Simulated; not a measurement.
**Molecular dynamics of C$_{2}$H$_{4}$OS (part 1 of 3)**

System: C$_{2}$H$_{4}$OS.
Method: RKS PBE/def2-mTZVP.

It belongs to a series of runs on one base structure; here: dynamics from the highest image of the converged band. Figures and captions count atoms from 1; the log counts them from 0 in places.

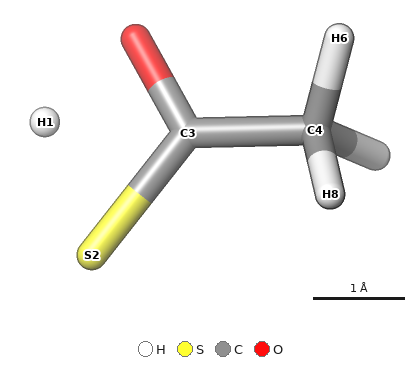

*The structure as given in the input (stick view, seen at a tilt; atoms are numbered from 1 in the order of the input).*

Bond lengths as drawn: C–C 1.49 Å, C–H 1.10 Å, C–O 1.28 Å and C–S 1.72 Å.

Input
```yaml
crystal:
  periodic: [false, false, false]
  atoms:
    - { symbol: H, position_ang: [-1.121793, -1.329351, -1.291812] }
    - { symbol: S, position_ang: [0.461947, -1.725051, -0.959863] }
    - { symbol: C, position_ang: [-0.221355, -0.308932, -0.257831] }
    - { symbol: C, position_ang: [0.450808, 0.684263, 0.628173] }
    - { symbol: O, position_ang: [-1.442824, -0.173617, -0.625285] }
    - { symbol: H, position_ang: [-0.292887, 1.198149, 1.250077] }
    - { symbol: H, position_ang: [0.949693, 1.439331, -0.000248] }
    - { symbol: H, position_ang: [1.216413, 0.215306, 1.25669] }
basis:
  gaussian: { orbitals: def2-mTZVP }
hamiltonian:
  xc: pbe
md:
  timestep: 0.5
  n_steps: 200
  ensemble: nve
  temperature: 100.0
  initial_velocities: maxwell_boltzmann
  seed: 11971
```

Command:
```bash
dft run input.yaml --threads 2 --pin off --max-ram 3072MiB --backend cpu --events-out ev --progress --plain --runs-dir out
```

Output
```
Engine: dft, x86_64-unknown-linux-gnu
Functional definition: PBE
  parameter kappa = 0.804
  parameter beta = 0.06672455060314922
  exchange = pbe_x(kappa = kappa, mu = beta*pi^2/3)
  correlation = pbe_c(beta = beta)
922 factors; their error is unknown
mean field evaluation 1: about -15000.1252 eV, gradient 7.6e1 eV
mean field evaluation 2: about -14923.1944 eV, gradient 1.8e2 eV
mean field evaluation 4: about -15011.4669 eV, gradient 2.5e1 eV
mean field evaluation 8: about -15012.5940 eV, gradient 2.3e-1 eV
mean field evaluation 16: about -15012.5537 eV, gradient 3.0e-3 eV
mean field -15012.55371316 eV, -551.7011730841 hartree, gradient 1.8e-5 eV, S^2 0.000000; 0 other end points of the search recorded, 0 dependent functions left out
the calculation of the forces begins
reference -15012.55374708 eV, -551.7011743307 hartree; 20, 20 occupied and 76, 76 virtual orbitals, 922 factors
md step     0: t =     0.00 fs  T =   100.0 K  F+E_penalty+E_count = -15012.55371316 eV  E_kin = 0.077556 eV  conserved = -15012.47615716 eV  (30 SCF iters)
these checks for a lower state are left out or cut short: starts, cluster_reference, orbital_swaps, neighbouring_geometries, increment
922 factors; their error is unknown
mean field -15012.55189100 eV, -551.7011061210 hartree, gradient 2.0e-5 eV, S^2 0.000000; 0 other end points of the search recorded, 0 dependent functions left out
the calculation of the forces begins
reference -15012.55192486 eV, -551.7011073653 hartree; 20, 20 occupied and 76, 76 virtual orbitals, 922 factors
md step     1: t =     0.50 fs  T =    97.7 K  F+E_penalty+E_count = -15012.55189100 eV  E_kin = 0.075755 eV  conserved = -15012.47613605 eV  (34 SCF iters)
[... from here on the SCF iterations and repeated set-up lines of each step are left out, up to the last step ...]
md step     2: t =     1.00 fs  T =    91.2 K  F+E_penalty+E_count = -15012.54682574 eV  E_kin = 0.070756 eV  conserved = -15012.47606969 eV  (34 SCF iters)
md step     3: t =     1.50 fs  T =    82.0 K  F+E_penalty+E_count = -15012.53957158 eV  E_kin = 0.063596 eV  conserved = -15012.47597565 eV  (34 SCF iters)
md step     4: t =     2.00 fs  T =    71.9 K  F+E_penalty+E_count = -15012.53160920 eV  E_kin = 0.055728 eV  conserved = -15012.47588132 eV  (34 SCF iters)
md step     5: t =     2.50 fs  T =    62.7 K  F+E_penalty+E_count = -15012.52441744 eV  E_kin = 0.048603 eV  conserved = -15012.47581485 eV  (34 SCF iters)
md step     6: t =     3.00 fs  T =    55.8 K  F+E_penalty+E_count = -15012.51904032 eV  E_kin = 0.043247 eV  conserved = -15012.47579377 eV  (34 SCF iters)
md step     7: t =     3.50 fs  T =    51.6 K  F+E_penalty+E_count = -15012.51581532 eV  E_kin = 0.039997 eV  conserved = -15012.47581841 eV  (34 SCF iters)
md step     8: t =     4.00 fs  T =    49.6 K  F+E_penalty+E_count = -15012.51436580 eV  E_kin = 0.038493 eV  conserved = -15012.47587265 eV  (34 SCF iters)
md step     9: t =     4.50 fs  T =    48.9 K  F+E_penalty+E_count = -15012.51384759 eV  E_kin = 0.037916 eV  conserved = -15012.47593161 eV  (34 SCF iters)
md step    10: t =     5.00 fs  T =    48.2 K  F+E_penalty+E_count = -15012.51333363 eV  E_kin = 0.037362 eV  conserved = -15012.47597201 eV  (34 SCF iters)
md step    11: t =     5.50 fs  T =    46.7 K  F+E_penalty+E_count = -15012.51217714 eV  E_kin = 0.036197 eV  conserved = -15012.47598046 eV  (34 SCF iters)
md step    12: t =     6.00 fs  T =    44.2 K  F+E_penalty+E_count = -15012.51022557 eV  E_kin = 0.034269 eV  conserved = -15012.47595648 eV  (34 SCF iters)
md step    13: t =     6.50 fs  T =    41.2 K  F+E_penalty+E_count = -15012.50783504 eV  E_kin = 0.031925 eV  conserved = -15012.47591047 eV  (34 SCF iters)
md step    14: t =     7.00 fs  T =    38.5 K  F+E_penalty+E_count = -15012.50571240 eV  E_kin = 0.029853 eV  conserved = -15012.47585892 eV  (34 SCF iters)
md step    15: t =     7.50 fs  T =    37.2 K  F+E_penalty+E_count = -15012.50465830 eV  E_kin = 0.028839 eV  conserved = -15012.47581887 eV  (34 SCF iters)
md step    16: t =     8.00 fs  T =    38.0 K  F+E_penalty+E_count = -15012.50529661 eV  E_kin = 0.029493 eV  conserved = -15012.47580370 eV  (34 SCF iters)
md step    17: t =     8.50 fs  T =    41.3 K  F+E_penalty+E_count = -15012.50786108 eV  E_kin = 0.032041 eV  conserved = -15012.47582015 eV  (52 SCF iters)
md step    18: t =     9.00 fs  T =    46.7 K  F+E_penalty+E_count = -15012.51208648 eV  E_kin = 0.036219 eV  conserved = -15012.47586707 eV  (33 SCF iters)
md step    19: t =     9.50 fs  T =    53.2 K  F+E_penalty+E_count = -15012.51722660 eV  E_kin = 0.041291 eV  conserved = -15012.47593552 eV  (34 SCF iters)
md step    20: t =    10.00 fs  T =    59.6 K  F+E_penalty+E_count = -15012.52219784 eV  E_kin = 0.046188 eV  conserved = -15012.47601019 eV  (34 SCF iters)
md step    21: t =    10.50 fs  T =    64.2 K  F+E_penalty+E_count = -15012.52582488 eV  E_kin = 0.049753 eV  conserved = -15012.47607212 eV  (34 SCF iters)
md step    22: t =    11.00 fs  T =    65.8 K  F+E_penalty+E_count = -15012.52714064 eV  E_kin = 0.051037 eV  conserved = -15012.47610333 eV  (34 SCF iters)
md step    23: t =    11.50 fs  T =    63.9 K  F+E_penalty+E_count = -15012.52566876 eV  E_kin = 0.049577 eV  conserved = -15012.47609211 eV  (34 SCF iters)
md step    24: t =    12.00 fs  T =    58.8 K  F+E_penalty+E_count = -15012.52160341 eV  E_kin = 0.045566 eV  conserved = -15012.47603776 eV  (34 SCF iters)
md step    25: t =    12.50 fs  T =    51.4 K  F+E_penalty+E_count = -15012.51581158 eV  E_kin = 0.039858 eV  conserved = -15012.47595340 eV  (34 SCF iters)
md step    26: t =    13.00 fs  T =    43.5 K  F+E_penalty+E_count = -15012.50962442 eV  E_kin = 0.033761 eV  conserved = -15012.47586304 eV  (34 SCF iters)
md step    27: t =    13.50 fs  T =    37.0 K  F+E_penalty+E_count = -15012.50446174 eV  E_kin = 0.028668 eV  conserved = -15012.47579392 eV  (34 SCF iters)
md step    28: t =    14.00 fs  T =    33.1 K  F+E_penalty+E_count = -15012.50141002 eV  E_kin = 0.025644 eV  conserved = -15012.47576582 eV  (34 SCF iters)
md step    29: t =    14.50 fs  T =    32.4 K  F+E_penalty+E_count = -15012.50091451 eV  E_kin = 0.025131 eV  conserved = -15012.47578335 eV  (34 SCF iters)
md step    30: t =    15.00 fs  T =    34.7 K  F+E_penalty+E_count = -15012.50270904 eV  E_kin = 0.026875 eV  conserved = -15012.47583373 eV  (34 SCF iters)
md step    31: t =    15.50 fs  T =    38.8 K  F+E_penalty+E_count = -15012.50601218 eV  E_kin = 0.030120 eV  conserved = -15012.47589264 eV  (33 SCF iters)
md step    32: t =    16.00 fs  T =    43.8 K  F+E_penalty+E_count = -15012.50990264 eV  E_kin = 0.033968 eV  conserved = -15012.47593425 eV  (33 SCF iters)
md step    33: t =    16.50 fs  T =    48.7 K  F+E_penalty+E_count = -15012.51372101 eV  E_kin = 0.037780 eV  conserved = -15012.47594064 eV  (33 SCF iters)
md step    34: t =    17.00 fs  T =    53.4 K  F+E_penalty+E_count = -15012.51735384 eV  E_kin = 0.041447 eV  conserved = -15012.47590651 eV  (33 SCF iters)
md step    35: t =    17.50 fs  T =    58.6 K  F+E_penalty+E_count = -15012.52132352 eV  E_kin = 0.045485 eV  conserved = -15012.47583875 eV  (33 SCF iters)
md step    36: t =    18.00 fs  T =    65.7 K  F+E_penalty+E_count = -15012.52668848 eV  E_kin = 0.050936 eV  conserved = -15012.47575200 eV  (33 SCF iters)
md step    37: t =    18.50 fs  T =    76.3 K  F+E_penalty+E_count = -15012.53481743 eV  E_kin = 0.059154 eV  conserved = -15012.47566347 eV  (33 SCF iters)
md step    38: t =    19.00 fs  T =    92.2 K  F+E_penalty+E_count = -15012.54712137 eV  E_kin = 0.071533 eV  conserved = -15012.47558819 eV  (33 SCF iters)
md step    39: t =    19.50 fs  T =   115.1 K  F+E_penalty+E_count = -15012.56481833 eV  E_kin = 0.089282 eV  conserved = -15012.47553627 eV  (33 SCF iters)
md step    40: t =    20.00 fs  T =   146.0 K  F+E_penalty+E_count = -15012.58877887 eV  E_kin = 0.113267 eV  conserved = -15012.47551162 eV  (33 SCF iters)
md step    41: t =    20.50 fs  T =   185.6 K  F+E_penalty+E_count = -15012.61947159 eV  E_kin = 0.143958 eV  conserved = -15012.47551339 eV  (33 SCF iters)
md step    42: t =    21.00 fs  T =   234.0 K  F+E_penalty+E_count = -15012.65699537 eV  E_kin = 0.181457 eV  conserved = -15012.47553824 eV  (33 SCF iters)
md step    43: t =    21.50 fs  T =   290.9 K  F+E_penalty+E_count = -15012.70116022 eV  E_kin = 0.225576 eV  conserved = -15012.47558423 eV  (33 SCF iters)
md step    44: t =    22.00 fs  T =   355.7 K  F+E_penalty+E_count = -15012.75155448 eV  E_kin = 0.275899 eV  conserved = -15012.47565556 eV  (32 SCF iters)
md step    45: t =    22.50 fs  T =   427.8 K  F+E_penalty+E_count = -15012.80752725 eV  E_kin = 0.331762 eV  conserved = -15012.47576487 eV  (32 SCF iters)
md step    46: t =    23.00 fs  T =   505.6 K  F+E_penalty+E_count = -15012.86804541 eV  E_kin = 0.392116 eV  conserved = -15012.47592928 eV  (32 SCF iters)
md step    47: t =    23.50 fs  T =   587.1 K  F+E_penalty+E_count = -15012.93147726 eV  E_kin = 0.455322 eV  conserved = -15012.47615545 eV  (32 SCF iters)
md step    48: t =    24.00 fs  T =   669.3 K  F+E_penalty+E_count = -15012.99550730 eV  E_kin = 0.519092 eV  conserved = -15012.47641508 eV  (32 SCF iters)
md step    49: t =    24.50 fs  T =   749.0 K  F+E_penalty+E_count = -15013.05751165 eV  E_kin = 0.580885 eV  conserved = -15012.47662666 eV  (51 SCF iters)
md step    50: t =    25.00 fs  T =   823.8 K  F+E_penalty+E_count = -15013.11561509 eV  E_kin = 0.638937 eV  conserved = -15012.47667831 eV  (32 SCF iters)
md step    51: t =    25.50 fs  T =   894.3 K  F+E_penalty+E_count = -15013.17009024 eV  E_kin = 0.693581 eV  conserved = -15012.47650941 eV  (32 SCF iters)
md step    52: t =    26.00 fs  T =   964.2 K  F+E_penalty+E_count = -15013.22397562 eV  E_kin = 0.747762 eV  conserved = -15012.47621328 eV  (32 SCF iters)
md step    53: t =    26.50 fs  T =  1038.7 K  F+E_penalty+E_count = -15013.28159585 eV  E_kin = 0.805547 eV  conserved = -15012.47604856 eV  (33 SCF iters)
md step    54: t =    27.00 fs  T =  1120.1 K  F+E_penalty+E_count = -15013.34498926 eV  E_kin = 0.868719 eV  conserved = -15012.47627008 eV  (33 SCF iters)
md step    55: t =    27.50 fs  T =  1203.9 K  F+E_penalty+E_count = -15013.41057222 eV  E_kin = 0.933673 eV  conserved = -15012.47689924 eV  (33 SCF iters)
md step    56: t =    28.00 fs  T =  1278.2 K  F+E_penalty+E_count = -15013.46903220 eV  E_kin = 0.991347 eV  conserved = -15012.47768474 eV  (33 SCF iters)
md step    57: t =    28.50 fs  T =  1329.0 K  F+E_penalty+E_count = -15013.50896489 eV  E_kin = 1.030685 eV  conserved = -15012.47827962 eV  (32 SCF iters)
md step    58: t =    29.00 fs  T =  1345.2 K  F+E_penalty+E_count = -15013.52178598 eV  E_kin = 1.043316 eV  conserved = -15012.47847039 eV  (33 SCF iters)
md step    59: t =    29.50 fs  T =  1323.6 K  F+E_penalty+E_count = -15013.50479534 eV  E_kin = 1.026536 eV  conserved = -15012.47825952 eV  (33 SCF iters)
md step    60: t =    30.00 fs  T =  1268.0 K  F+E_penalty+E_count = -15013.46122869 eV  E_kin = 0.983445 eV  conserved = -15012.47778383 eV  (33 SCF iters)
md step    61: t =    30.50 fs  T =  1187.6 K  F+E_penalty+E_count = -15013.39830357 eV  E_kin = 0.921093 eV  conserved = -15012.47721105 eV  (33 SCF iters)
md step    62: t =    31.00 fs  T =  1093.5 K  F+E_penalty+E_count = -15013.32476312 eV  E_kin = 0.848093 eV  conserved = -15012.47666976 eV  (33 SCF iters)
md step    63: t =    31.50 fs  T =   996.3 K  F+E_penalty+E_count = -15013.24894547 eV  E_kin = 0.772717 eV  conserved = -15012.47622803 eV  (33 SCF iters)
md step    64: t =    32.00 fs  T =   904.9 K  F+E_penalty+E_count = -15013.17771714 eV  E_kin = 0.701812 eV  conserved = -15012.47590502 eV  (33 SCF iters)
md step    65: t =    32.50 fs  T =   825.8 K  F+E_penalty+E_count = -15013.11614152 eV  E_kin = 0.640451 eV  conserved = -15012.47569030 eV  (33 SCF iters)
md step    66: t =    33.00 fs  T =   763.4 K  F+E_penalty+E_count = -15013.06760865 eV  E_kin = 0.592048 eV  conserved = -15012.47556055 eV  (33 SCF iters)
md step    67: t =    33.50 fs  T =   720.4 K  F+E_penalty+E_count = -15013.03416970 eV  E_kin = 0.558677 eV  conserved = -15012.47549319 eV  (33 SCF iters)
md step    68: t =    34.00 fs  T =   698.1 K  F+E_penalty+E_count = -15013.01686562 eV  E_kin = 0.541389 eV  conserved = -15012.47547672 eV  (33 SCF iters)
md step    69: t =    34.50 fs  T =   696.8 K  F+E_penalty+E_count = -15013.01589360 eV  E_kin = 0.540377 eV  conserved = -15012.47551659 eV  (33 SCF iters)
md step    70: t =    35.00 fs  T =   715.5 K  F+E_penalty+E_count = -15013.03052368 eV  E_kin = 0.554888 eV  conserved = -15012.47563536 eV  (33 SCF iters)
md step    71: t =    35.50 fs  T =   751.6 K  F+E_penalty+E_count = -15013.05876487 eV  E_kin = 0.582898 eV  conserved = -15012.47586710 eV  (33 SCF iters)
md step    72: t =    36.00 fs  T =   800.2 K  F+E_penalty+E_count = -15013.09688177 eV  E_kin = 0.620638 eV  conserved = -15012.47624389 eV  (33 SCF iters)
md step    73: t =    36.50 fs  T =   853.8 K  F+E_penalty+E_count = -15013.13897559 eV  E_kin = 0.662200 eV  conserved = -15012.47677598 eV  (32 SCF iters)
md step    74: t =    37.00 fs  T =   901.9 K  F+E_penalty+E_count = -15013.17693493 eV  E_kin = 0.699506 eV  conserved = -15012.47742872 eV  (33 SCF iters)
md step    75: t =    37.50 fs  T =   932.3 K  F+E_penalty+E_count = -15013.20111584 eV  E_kin = 0.723019 eV  conserved = -15012.47809639 eV  (33 SCF iters)
md step    76: t =    38.00 fs  T =   932.9 K  F+E_penalty+E_count = -15013.20211978 eV  E_kin = 0.723536 eV  conserved = -15012.47858410 eV  (33 SCF iters)
md step    77: t =    38.50 fs  T =   896.4 K  F+E_penalty+E_count = -15013.17386925 eV  E_kin = 0.695243 eV  conserved = -15012.47862579 eV  (32 SCF iters)
md step    78: t =    39.00 fs  T =   824.7 K  F+E_penalty+E_count = -15013.11758024 eV  E_kin = 0.639595 eV  conserved = -15012.47798492 eV  (33 SCF iters)
md step    79: t =    39.50 fs  T =   732.8 K  F+E_penalty+E_count = -15013.04499104 eV  E_kin = 0.568332 eV  conserved = -15012.47665953 eV  (33 SCF iters)
md step    80: t =    40.00 fs  T =   648.2 K  F+E_penalty+E_count = -15012.97782147 eV  E_kin = 0.502743 eV  conserved = -15012.47507867 eV  (33 SCF iters)
md step    81: t =    40.50 fs  T =   602.0 K  F+E_penalty+E_count = -15012.94089770 eV  E_kin = 0.466886 eV  conserved = -15012.47401144 eV  (51 SCF iters)
md step    82: t =    41.00 fs  T =   614.5 K  F+E_penalty+E_count = -15012.95065219 eV  E_kin = 0.476584 eV  conserved = -15012.47406814 eV  (33 SCF iters)
md step    83: t =    41.50 fs  T =   684.7 K  F+E_penalty+E_count = -15013.00623559 eV  E_kin = 0.531040 eV  conserved = -15012.47519581 eV  (33 SCF iters)
md step    84: t =    42.00 fs  T =   791.1 K  F+E_penalty+E_count = -15013.09025197 eV  E_kin = 0.613516 eV  conserved = -15012.47673557 eV  (33 SCF iters)
md step    85: t =    42.50 fs  T =   903.0 K  F+E_penalty+E_count = -15013.17833707 eV  E_kin = 0.700367 eV  conserved = -15012.47796977 eV  (33 SCF iters)
md step    86: t =    43.00 fs  T =   994.6 K  F+E_penalty+E_count = -15013.24996163 eV  E_kin = 0.771406 eV  conserved = -15012.47855548 eV  (33 SCF iters)
md step    87: t =    43.50 fs  T =  1051.6 K  F+E_penalty+E_count = -15013.29408202 eV  E_kin = 0.815541 eV  conserved = -15012.47854053 eV  (33 SCF iters)
md step    88: t =    44.00 fs  T =  1071.3 K  F+E_penalty+E_count = -15013.30899268 eV  E_kin = 0.830844 eV  conserved = -15012.47814874 eV  (33 SCF iters)
md step    89: t =    44.50 fs  T =  1059.4 K  F+E_penalty+E_count = -15013.29925924 eV  E_kin = 0.821661 eV  conserved = -15012.47759865 eV  (33 SCF iters)
md step    90: t =    45.00 fs  T =  1025.6 K  F+E_penalty+E_count = -15013.27244593 eV  E_kin = 0.795413 eV  conserved = -15012.47703328 eV  (33 SCF iters)
```

Cost: the PBE/def2-mTZVP dynamics run behind this (8 atoms in its input) took 2.2 min of wall time on 2 threads of Intel Xeon Platinum 8581C (Emerald Rapids), with a peak memory of 0.18 GiB. The host was shared, so the time is rough. The program was a development build.
